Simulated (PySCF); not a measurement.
# Run report: Hf⁺, atomic calculation

- system: Hf⁺, configuration 1s2 2s2 2p6 3s2 3p6 3d10 4s2 4p6 4d10 4f14 5s2 5p6 5d1 6s2, multiplicity 2.
- method: unrestricted CAM-B3LYP, aug-cc-pwCVDZ-PP with ECP60, scalar-relativistic core potential (PySCF)

**The input**
```python
from pyscf import gto, scf, dft, mp, cc
mol = gto.M(atom="Hf 0 0 0", charge=1, spin=1, symmetry="D2h",
            basis="aug-cc-pwCVDZ-PP",
            ecp="aug-cc-pwCVDZ-PP")
mf = dft.UKS(mol, xc="CAMB3LYP")
mf.irrep_nelec = {'Ag': (2, 2), 'B1g': (1, 0), 'B1u': (1, 1), 'B2u': (1, 1), 'B3u': (1, 1)}
mf.kernel()
```

The script is an equivalent of what the driver set up; the driver started from orbitals of its own, so the log can be shorter than this script's would be, and it computed the properties (radii, ⟨L²⟩, response) afterwards. It held the occupations shell by shell, which the script's counts by irreducible representation don't always enforce.

Hardware: 1 CPU thread, shared host.

**The program's output (extracts)**
```
damping factor = 0
level_shift factor = 0
DIIS = <class 'pyscf.scf.diis.CDIIS'>
diis_start_cycle = 1
diis_space = 10
diis_damp = 0
SCF conv_tol = 1e-09
SCF conv_tol_grad = None
number electrons alpha = 6  beta = 5
XC functionals = CAMB3LYP
    T. Yanai, D. P. Tew, and N. C. Handy.,  Chem. Phys. Lett. 393, 51 (2004)
cycle= 1 E= -48.1444737532268  delta_E= -0.00565  |g|= 0.0198  |ddm|= 0.831
cycle= 2 E= -48.1453918638893  delta_E= -0.000918  |g|= 0.00917  |ddm|= 0.316
cycle= 3 E= -48.1459762878828  delta_E= -0.000584  |g|= 0.00792  |ddm|= 0.0841
cycle= 4 E= -48.1467564015439  delta_E= -0.00078  |g|= 0.00702  |ddm|= 0.0877
cycle= 5 E= -48.1478188238915  delta_E= -0.00106  |g|= 0.00633  |ddm|= 0.137
cycle= 6 E= -48.1494268111614  delta_E= -0.00161  |g|= 0.00355  |ddm|= 0.302
cycle= 7 E= -48.1495740843894  delta_E= -0.000147  |g|= 0.00256  |ddm|= 0.139
cycle= 8 E= -48.1494658758382  delta_E= 0.000108  |g|= 0.00363  |ddm|= 0.124
cycle= 9 E= -48.1495804983019  delta_E= -0.000115  |g|= 0.00106  |ddm|= 0.0661
cycle= 10 E= -48.1495897151056  delta_E= -9.22e-06  |g|= 0.000303  |ddm|= 0.0194
cycle= 11 E= -48.1495903133856  delta_E= -5.98e-07  |g|= 6.8e-05  |ddm|= 0.0052
cycle= 12 E= -48.1495903455337  delta_E= -3.21e-08  |g|= 5.07e-06  |ddm|= 0.00164
cycle= 13 E= -48.1495903457554  delta_E= -2.22e-10  |g|= 1.2e-06  |ddm|= 0.000153
converged SCF energy = -48.1495903457554  <S^2> = 1.1468962  2S+1 = 2.3638073
```

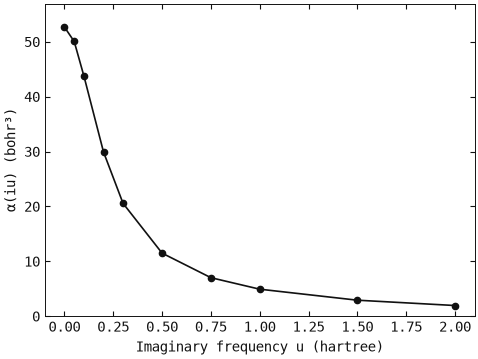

*Dipole polarisability at imaginary frequency of Hf⁺ ([Xe] 4f¹⁴ 5d 6s²). Coupled response at the CAM-B3LYP level; PySCF, aug-cc-pwCVDZ-PP with a 60-electron core potential, unrestricted single determinants, no spin-orbit coupling.*

The static dipole polarisability is 52.7 bohr³; α(iu) falls to half of it near u = 0.23 hartree. The Casimir–Polder integral gives C₆ = 509 hartree bohr⁶ for two such species.

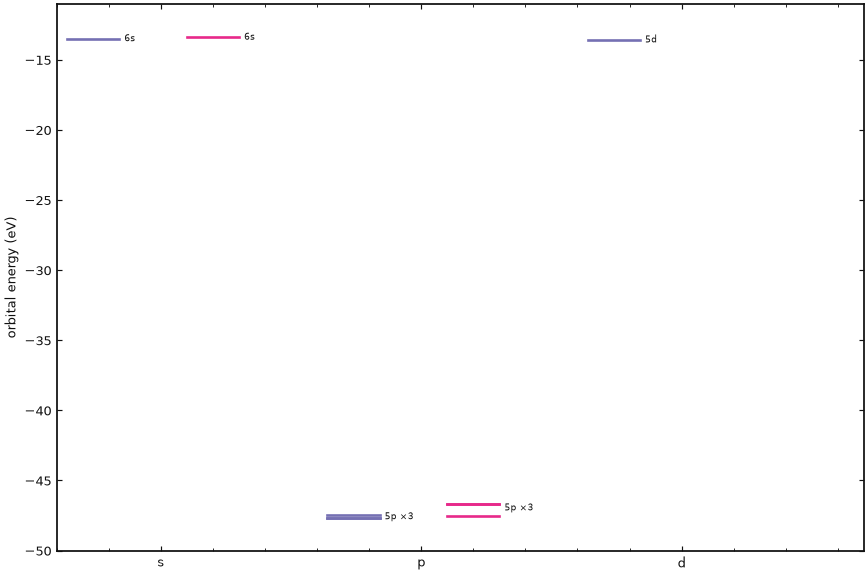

*Orbital energies of the mean field, from the top down to −47.7 eV, by angular momentum, α spin at the left of each column and β at the right; ×n counts the orbitals under one label.*

The highest filled orbital is 6s β at −13.4 eV, the lowest empty one d β at −7.65 eV.

**Key numbers**

| quantity | value |
| --- | --- |
| outcome | converged |
| total energy (valence electrons, under a core potential) | −48.149590 hartree |
| ⟨S²⟩ | 1.147 |
| ⟨L²⟩ | 7.44 |
| static polarisability | 52.7 bohr³ |
| C₆ of the like pair | 509 hartree bohr⁶ |
| SCF iterations | 13 |
| CPU time | 31 s (integrals apart) |

**Remarks**

⟨S²⟩ is 1.15 where a pure state of this multiplicity has 0.75, so the determinant is spin-contaminated. ⟨L²⟩ departs from that of the intended term, so the determinant mixes terms. Caveats: determinant is not a pure L term; spin-contaminated determinant.
